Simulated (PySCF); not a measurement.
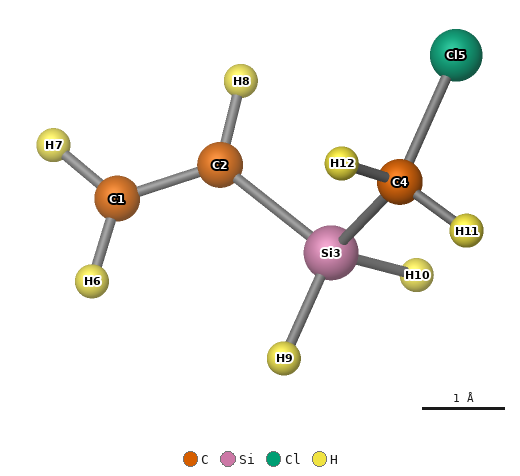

Fig. 1: The input geometry of the first run (ball-and-stick view, seen at a tilt; atoms are numbered from 1 in the order of the input).

## Two runs on C3H7ClSi

System: C3H7ClSi, SMILES C=C[SiH2]CCl.
Method of the first run: GIAO PBE0/pcSseg-2 NMR shielding, non-relativistic, gas phase (PySCF 2.14.0).

The geometry comes from this level: PBE0-D3(BJ)/def2-SVP. Text and figures count atoms from 1; the logs count them from 0 in places.

### The input, the first run
```
{"job": {"kind": "nmr", "xc": "PBE0", "basis": "pcSseg-2", "pop": false}, "charge": 0, "multiplicity": 1}
C      0.786682     0.310097     2.207819
C      2.029335     0.673283     2.545598
Si     3.373637     1.029769     1.303067
C      4.902808    -0.021699     1.694032
Cl     5.486267     0.384194     3.342339
H      0.481782     0.202860     1.160644
H      0.015281     0.103095     2.958423
H      2.280549     0.761432     3.610684
H      2.884395     0.690024    -0.071298
H      3.795305     2.462665     1.338604
H      5.726818     0.164162     0.989701
H      4.671611    -1.096760     1.677056
```

The first line tells a small driver script what to run in PySCF; the rest is the geometry in Å.

Command:
```bash
OMP_NUM_THREADS=1 python <driver script> task.json out
```

Hardware: 1 CPU thread, shared host.

### Output (the first run)
```
coarse grid: 10848 points
cycle   1  E = -867.8209011915  dE =  1.818e-01  |g| = 3.412e-01  |ddm| = 2.393e+00
cycle   2  E = -867.8186975290  dE =  2.204e-03  |g| = 3.476e-01  |ddm| = 5.640e-01
cycle   3  E = -867.8500055207  dE = -3.131e-02  |g| = 5.503e-02  |ddm| = 3.021e-01
cycle   4  E = -867.8504988115  dE = -4.933e-04  |g| = 3.275e-02  |ddm| = 5.584e-02
cycle   5  E = -867.8507554471  dE = -2.566e-04  |g| = 7.477e-03  |ddm| = 2.363e-02
cycle   6  E = -867.8507689470  dE = -1.350e-05  |g| = 2.361e-03  |ddm| = 6.674e-03
cycle   7  E = -867.8507701704  dE = -1.223e-06  |g| = 8.552e-04  |ddm| = 2.069e-03
final grid: 94904 points
cycle   8  E = -867.8602801046  dE = -6.482e-05  |g| = 7.532e-03  |ddm| = 3.020e-02
cycle   9  E = -867.8602748272  dE =  5.277e-06  |g| = 8.365e-03  |ddm| = 1.035e-02
cycle  10  E = -867.8602923863  dE = -1.756e-05  |g| = 1.241e-03  |ddm| = 6.467e-03
cycle  11  E = -867.8602926647  dE = -2.784e-07  |g| = 4.144e-04  |ddm| = 1.252e-03
cycle  12  E = -867.8602927072  dE = -4.250e-08  |g| = 1.073e-04  |ddm| = 3.409e-04
cycle  13  E = -867.8602927096  dE = -2.432e-09  |g| = 4.337e-05  |ddm| = 1.000e-04
cycle  14  E = -867.8602927101  dE = -4.800e-10  |g| = 7.442e-06  |ddm| = 3.388e-05
converged SCF energy = -867.8602927101

GIAO shielding tensors (ppm)
atom      isotropic    diamagn.    paramagn.     s11        s22        s33       span
  0 C       34.650     254.307    -219.657    -96.501     40.831    159.621    256.123
  1 C       41.000     256.661    -215.661    -85.450     27.228    181.222    266.673
  2 Si     378.344     879.805    -501.462    342.687    380.522    411.823     69.136
  3 C      151.926     249.651     -97.725    132.590    136.659    186.528     53.938
  4 Cl     911.158    1140.497    -229.339    791.416    849.273   1092.786    301.371
  5 H       24.846      35.832     -10.986     21.035     24.356     29.146      8.111
  6 H       24.704      30.922      -6.218     21.297     24.094     28.721      7.424
  7 H       24.351      27.873      -3.522     20.938     23.294     28.820      7.882
  8 H       26.806      31.867      -5.061     23.859     25.149     31.409      7.549
  9 H       26.728      28.917      -2.189     23.767     25.483     30.934      7.167
 10 H       28.254      26.802       1.452     22.478     27.121     35.164     12.686
 11 H       28.348      30.148      -1.800     23.275     26.884     34.884     11.608
```

For the second run the input was changed thus:
```diff
-"xc": "PBE0"
+"xc": "wB97X-D"
```

Predict how the results change.

The total energies belong to different methods, so their difference says nothing on which is more stable or more accurate. The HOMO goes from −7.91 to −9.76 eV. The LUMO goes from −0.71 to 1.09 eV. The dipole moment goes from 1.75 to 1.81 D. Of all shieldings, the largest change is that of Cl5, by +3.6 ppm. The functional changes from PBE0 to wB97X-D. The SCF takes 13 iterations against 14.

### Output (the second run)
```
coarse grid: 10848 points
cycle   1  E = -868.1911229321  dE =  2.497e-01  |g| = 3.223e-01  |ddm| = 2.361e+00
cycle   2  E = -868.2075290179  dE = -1.641e-02  |g| = 2.499e-01  |ddm| = 5.142e-01
cycle   3  E = -868.2215874293  dE = -1.406e-02  |g| = 4.071e-02  |ddm| = 2.151e-01
cycle   4  E = -868.2220297134  dE = -4.423e-04  |g| = 1.580e-02  |ddm| = 4.447e-02
cycle   5  E = -868.2220935646  dE = -6.385e-05  |g| = 3.817e-03  |ddm| = 1.720e-02
cycle   6  E = -868.2220984374  dE = -4.873e-06  |g| = 1.058e-03  |ddm| = 5.257e-03
final grid: 94904 points
cycle   7  E = -868.2401024867  dE = -1.713e-04  |g| = 5.740e-03  |ddm| = 4.017e-02
cycle   8  E = -868.2401051427  dE = -2.656e-06  |g| = 4.736e-03  |ddm| = 8.043e-03
cycle   9  E = -868.2401101597  dE = -5.017e-06  |g| = 6.288e-04  |ddm| = 3.513e-03
cycle  10  E = -868.2401102402  dE = -8.052e-08  |g| = 2.255e-04  |ddm| = 6.412e-04
cycle  11  E = -868.2401102534  dE = -1.319e-08  |g| = 6.393e-05  |ddm| = 2.351e-04
cycle  12  E = -868.2401102549  dE = -1.470e-09  |g| = 1.290e-05  |ddm| = 9.409e-05
cycle  13  E = -868.2401102550  dE = -1.337e-10  |g| = 5.389e-06  |ddm| = 3.654e-05
converged SCF energy = -868.2401102550

GIAO shielding tensors (ppm)
atom      isotropic    diamagn.    paramagn.     s11        s22        s33       span
  0 C       33.702     254.732    -221.030   -100.963     41.659    160.412    261.375
  1 C       40.799     258.002    -217.203    -88.275     28.240    182.432    270.707
  2 Si     378.031     879.505    -501.474    342.554    380.058    411.482     68.928
  3 C      152.840     249.221     -96.381    133.942    137.649    186.929     52.987
  4 Cl     914.807    1140.786    -225.979    796.500    851.880   1096.040    299.539
  5 H       24.965      35.838     -10.873     21.067     24.509     29.321      8.254
  6 H       24.827      31.125      -6.298     21.363     24.242     28.876      7.513
  7 H       24.526      28.056      -3.530     21.116     23.472     28.991      7.875
  8 H       26.965      31.887      -4.922     23.990     25.339     31.566      7.576
  9 H       26.899      28.993      -2.094     23.936     25.648     31.114      7.178
 10 H       28.465      26.757       1.709     22.718     27.303     35.375     12.657
 11 H       28.555      30.349      -1.794     23.536     27.051     35.079     11.543
```

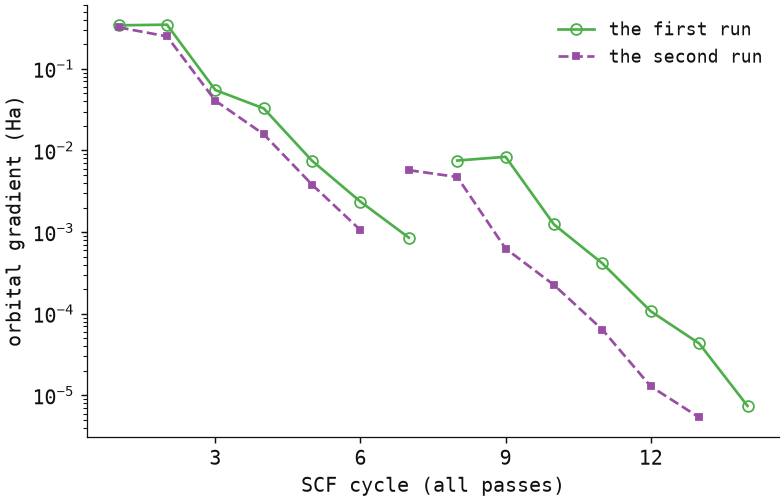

Fig. 2: Convergence of the two runs: orbital gradient against the SCF cycle. A break in a curve parts two SCF passes (coarse and final grid). The first run takes 14 cycles in all, and the second run takes 13.

### The two runs side by side

| quantity | the first run | the second run |
| --- | --- | --- |
| outcome | converged | converged |
| total energy (hartree) | −867.860293 | −868.240110 |
| HOMO (eV) | −7.91 | −9.76 |
| LUMO (eV) | −0.71 | 1.09 |
| dipole moment (D) | 1.75 | 1.81 |
| shielding of C1 (ppm) | 34.7 | 33.7 |
| shielding of C2 (ppm) | 41.0 | 40.8 |
| shielding of Si3 (ppm) | 378.3 | 378.0 |
| shielding of C4 (ppm) | 151.9 | 152.8 |
| shielding of Cl5 (ppm) | 911.2 | 914.8 |
| shielding of H11 (ppm) | 28.3 | 28.5 |
| shielding of H12 (ppm) | 28.3 | 28.6 |
| SCF iterations | 14 | 13 |
| basis functions | 292 | 292 |
| wall time (shared host) | 36 s | 47 s |

Hardware for the timed runs behind this: one thread of Arm Neoverse V2. The machines were shared with other jobs.
